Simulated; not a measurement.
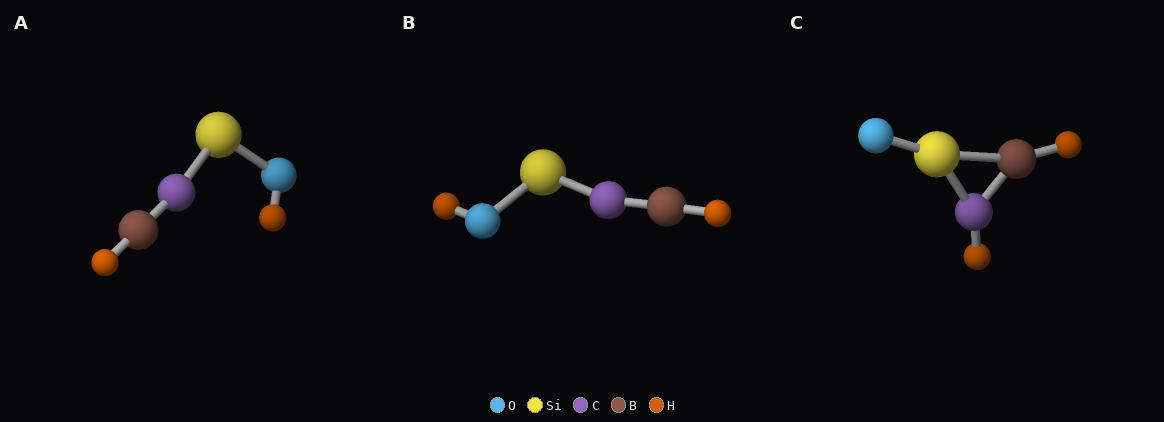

3 stationary structures of one formula. State: charge −1, singlet. Geometries: PBE-D4/def2-SVPD. Electronic energies: PBE-D4/def2-SVPD, without zero-point energy. No frequency run is at hand to confirm each as a minimum.

Which structure is the most stable?

Answer. C is lowest (Cs); A lies 13.1 kcal/mol above it (Cs), B lies 16.2 kcal/mol above it (Cs).

Timing: 3 timed runs behind this (inputs of 6 atoms) needed 19 to 35 s of wall time each, on 2 threads of Arm Neoverse V1. The hosts were shared with other jobs. The program was a development build.
